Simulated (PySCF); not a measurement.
C5H7FNPSi (SMILES Cc1cpc([SiH3])c(F)n1)

The calculation's input:

```
{"job": {"kind": "nmr", "xc": "PBE0", "basis": "pcSseg-1"}, "charge": 0, "multiplicity": 1}
C     -2.853950     0.918509    -0.025010
C     -1.483545     0.314016    -0.011565
C     -1.321722    -1.060408    -0.083215
P      0.209016    -1.873220    -0.093011
C      1.289548    -0.510626     0.013354
Si     3.173131    -0.711592     0.017837
C      0.761260     0.761839     0.085462
F      1.660094     1.772640     0.179218
N     -0.479218     1.175400     0.075279
H     -2.769051     2.000369    -0.058772
H     -3.400332     0.631572     0.872278
H     -3.415050     0.568239    -0.889250
H     -2.209136    -1.677930    -0.142110
H      3.691509    -0.173367     1.274029
H      3.432922    -2.147125    -0.096149
H      3.706925     0.020627    -1.129786
```

Command:

```sh
OMP_NUM_THREADS=1 python probes_run.py task.json out
```

Geometry: GFN2-xTB.

Level of theory: PySCF, PBE0/pcSseg-1, SCF density, gas phase, non-relativistic.

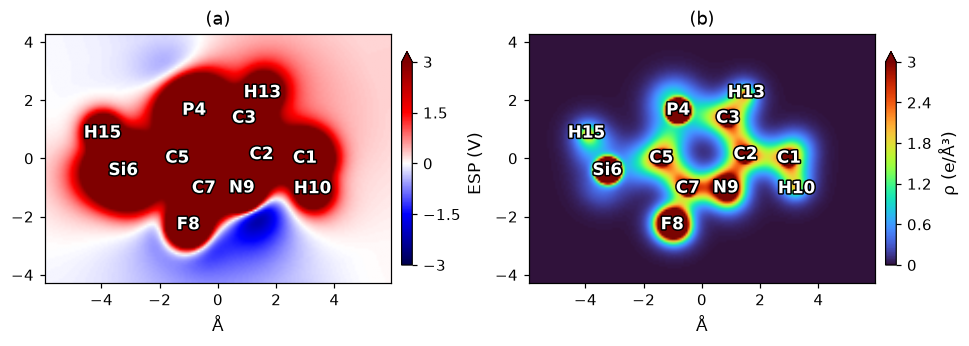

Figure 1. (a) electrostatic potential; (b) total electron density on the plane of atoms C5, C7 and F8.

What does the map show?

Answer.
- The plane passes through C, P, Si, F, N and H nuclei.
- C–N (1.31 Å): ρ is about 2.6 e/Å³ halfway.
- C–F (1.36 Å): ρ at the midpoint is about 2.2 e/Å³, with its minimum of 1.7 e/Å³ about 0.5 Å from C.
- C–C (1.38 Å): the density is about 2.1 e/Å³ at the midpoint.
- C–P (1.73 Å): ρ is about 1.3 e/Å³ halfway.
- C–Si (1.89 Å): the density is about 0.9 e/Å³ at the midpoint.
- In this plane, outside the dense part of the molecule, the potential is most negative (−2.2 V) near N9.

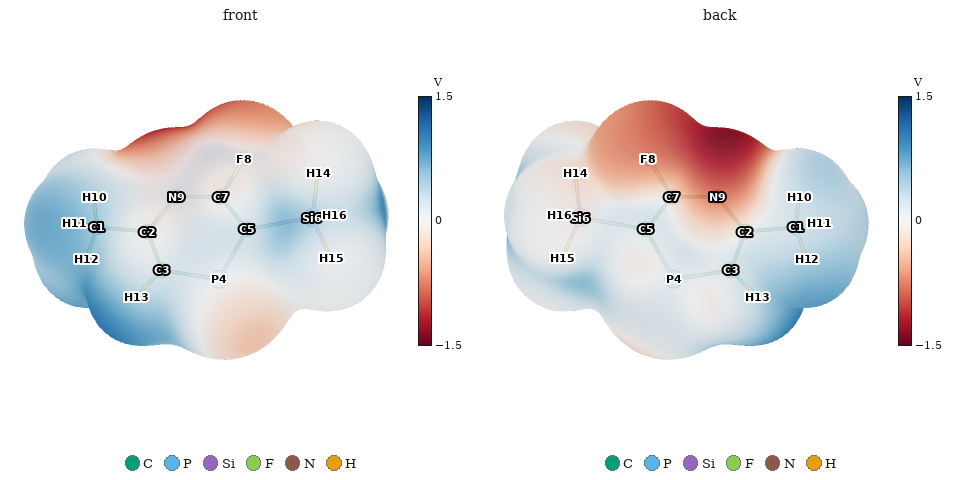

Figure 2. The electrostatic potential painted on the density surface at 0.001 e/bohr³, seen from the front and from behind; red is negative and blue positive.

Which sites attract a positive test charge, and which a negative one?

Answer. A positive charge is drawn to the negative regions and a negative charge to the positive ones. The most negative region (about −1.4 V) lies over N9, the most positive (about +1.0 V) over H13. N9 is a likely acceptor of a hydrogen bond.

What dipole moment does the calculation give?

Answer. Its dipole moment is 2.27 D.

Time and hardware: the PBE0/pcSseg-1 NMR shielding run behind this (16 atoms in its input) needed 1.8 min (wall time) on one thread (processor not recorded).
